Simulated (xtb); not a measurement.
## Geometry relaxation of C2H7InO2 (part 4 of 4)

C2H7InO2; GFN2-xTB, ALPB solvent methanol (xtb 6.7.1). The starting geometry was optimised with GFN2-xTB.

Geometry of the input (Å):
```
C  -1.8308  -0.5516  1.0318
O  -0.5366  -0.4131  1.5489
In 1.2468  0.1511  0.9098
C  1.4692  0.5988  -1.3684
O  0.1941  0.6818  -1.9242
H  -2.0538  0.1899  0.2549
H  -1.9805  -1.5545  0.6125
H  -2.5468  -0.4120  1.8492
H  2.1884  0.1154  2.3804
H  1.9404  1.5751  -1.4659
H  2.0873  -0.1744  -1.8327
H  -0.1778  -0.2065  -1.9963
```

## Trajectory as extended XYZ, continued
```
12
Properties=species:S:1:pos:R:3 step=10 energy=-467.16224
C    -1.8596   -0.5711    1.1176
O    -0.5328   -0.4375    1.5460
In    1.2864    0.0845    0.8703
C     1.4644    0.6569   -1.4242
O     0.1969    0.6551   -1.9625
H    -2.1065    0.1365    0.3192
H    -2.0522   -1.5899    0.7610
H    -2.5223   -0.3736    1.9689
H     2.1330    0.0257    2.4314
H     1.8484    1.6755   -1.4079
H     2.1559   -0.0425   -1.8921
H    -0.0115   -0.2195   -2.3277
12
Properties=species:S:1:pos:R:3 step=11 energy=-467.16256
C    -1.8615   -0.5718    1.1199
O    -0.5336   -0.4386    1.5456
In    1.2844    0.0860    0.8684
C     1.4652    0.6583   -1.4257
O     0.2001    0.6523   -1.9689
H    -2.1088    0.1329    0.3191
H    -2.0558   -1.5916    0.7678
H    -2.5220   -0.3700    1.9715
H     2.1325    0.0267    2.4283
H     1.8463    1.6773   -1.4087
H     2.1606   -0.0393   -1.8905
H    -0.0075   -0.2223   -2.3269
12
Properties=species:S:1:pos:R:3 step=12 energy=-467.16278
C    -1.8631   -0.5722    1.1229
O    -0.5349   -0.4389    1.5455
In    1.2818    0.0881    0.8661
C     1.4657    0.6604   -1.4265
O     0.2032    0.6461   -1.9747
H    -2.1116    0.1273    0.3173
H    -2.0600   -1.5938    0.7771
H    -2.5227   -0.3639    1.9734
H     2.1334    0.0286    2.4251
H     1.8412    1.6814   -1.4097
H     2.1686   -0.0333   -1.8875
H    -0.0015   -0.2298   -2.3290
12
Properties=species:S:1:pos:R:3 step=13 energy=-467.16300
C    -1.8649   -0.5725    1.1257
O    -0.5364   -0.4383    1.5449
In    1.2798    0.0917    0.8651
C     1.4660    0.6627   -1.4277
O     0.2064    0.6381   -1.9812
H    -2.1141    0.1198    0.3137
H    -2.0645   -1.5970    0.7891
H    -2.5238   -0.3553    1.9747
H     2.1341    0.0307    2.4233
H     1.8338    1.6865   -1.4112
H     2.1769   -0.0259   -1.8844
H     0.0067   -0.2407   -2.3321
12
Properties=species:S:1:pos:R:3 step=14 energy=-467.16328
C    -1.8723   -0.5737    1.1364
O    -0.5417   -0.4358    1.5423
In    1.2720    0.1062    0.8602
C     1.4682    0.6726   -1.4339
O     0.2189    0.6063   -2.0057
H    -2.1227    0.0895    0.2990
H    -2.0819   -1.6096    0.8380
H    -2.5273   -0.3201    1.9798
H     2.1319    0.0380    2.4173
H     1.8039    1.7083   -1.4184
H     2.2089    0.0037   -1.8745
H     0.0422   -0.2855   -2.3403
12
Properties=species:S:1:pos:R:3 step=15 energy=-467.16344
C    -1.8714   -0.5731    1.1344
O    -0.5412   -0.4346    1.5423
In    1.2728    0.1079    0.8618
C     1.4682    0.6709   -1.4335
O     0.2184    0.6085   -2.0034
H    -2.1214    0.0915    0.2991
H    -2.0788   -1.6077    0.8336
H    -2.5273   -0.3227    1.9771
H     2.1305    0.0385    2.4193
H     1.8069    1.7049   -1.4205
H     2.2045   -0.0005   -1.8749
H     0.0389   -0.2836   -2.3353
12
Properties=species:S:1:pos:R:3 step=16 energy=-467.16354
C    -1.8722   -0.5732    1.1344
O    -0.5407   -0.4335    1.5412
In    1.2727    0.1100    0.8626
C     1.4680    0.6718   -1.4344
O     0.2191    0.6048   -2.0067
H    -2.1209    0.0878    0.2972
H    -2.0796   -1.6086    0.8395
H    -2.5261   -0.3182    1.9767
H     2.1265    0.0383    2.4200
H     1.8023    1.7073   -1.4207
H     2.2063    0.0029   -1.8750
H     0.0446   -0.2895   -2.3348
```

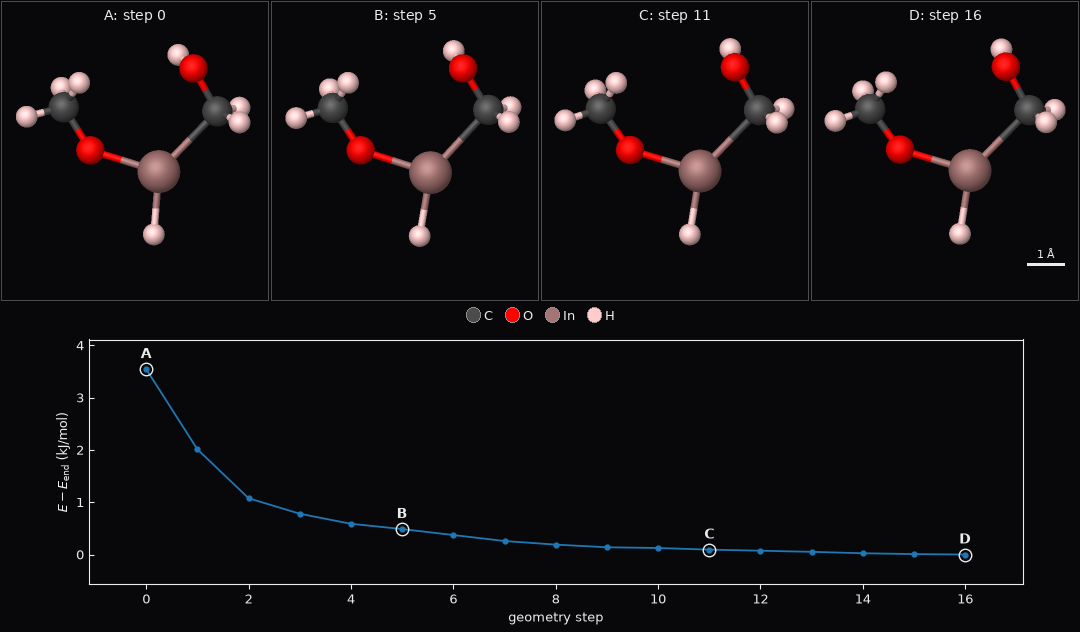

*Frames of the relaxation (ball-and-stick view, seen on its broad side) above the curves, on which the letters mark them (steps are counted from 0).*

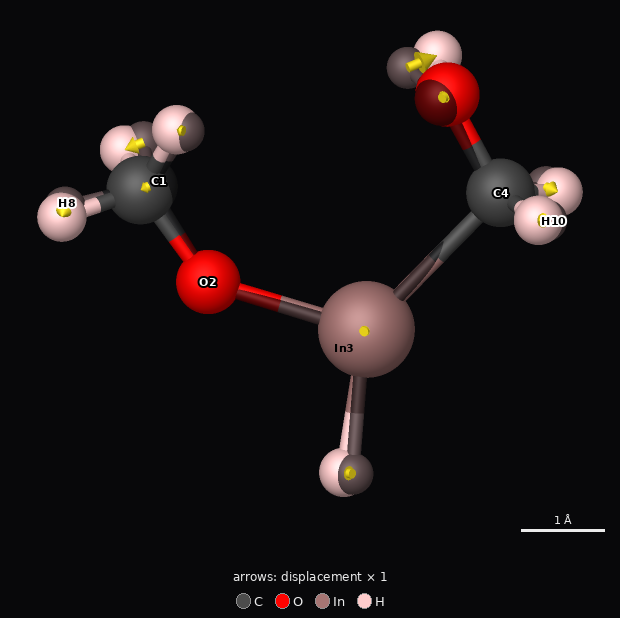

*Start (faint) and end (solid) with the displacements as yellow arrows, at true length (ball-and-stick view, seen on its broad side). The two geometries are laid on each other by the best rigid fit.*

After 16 geometry steps the energy has fallen by 3.54 kJ/mol. The atom that moves furthest after the best rigid fit is H12 (0.41 Å). By element the largest moves are H 0.41 Å, O 0.12 Å, C 0.11 Å, In 0.08 Å. Among the contacts that change: In3–C4 2.332 → 2.373 Å, O2–In3 1.977 → 2.011 Å, In3–H9 1.747 → 1.778 Å, C4–O5 1.393 → 1.375 Å. Among the angles that change: O2–In3–H9 102.0° → 97.3°, C4–In3–H9 140.8° → 144.9°, C1–O2–In3 137.9° → 141.9°. (Atoms are counted from 1 in the order of the input.)

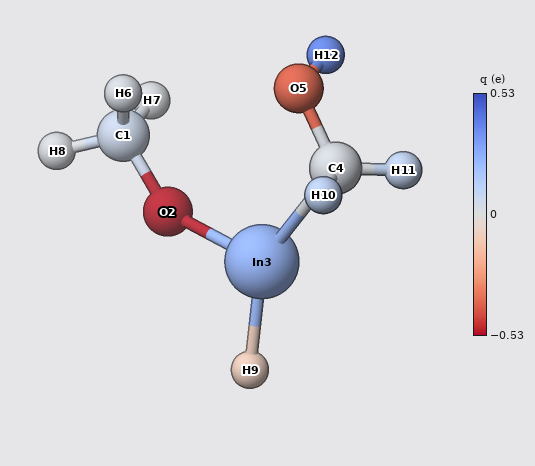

*Mulliken charges, as the colour of each atom (ball-and-stick view, seen at a tilt; atoms are numbered from 1 in the order of the input).*

By element: C +0.02 to +0.07, O −0.50 to −0.37, In +0.24 and H −0.09 to +0.37 e.

Timing: the xtb run behind this (12 atoms in its input) took 0.18 s (wall time) on one thread of Intel Xeon at 2.7 GHz. Launch command: `xtb mol.xyz --alpb methanol -I detailed.inp -o > xtb.out 2> xtb.err`. The host was shared with other jobs.
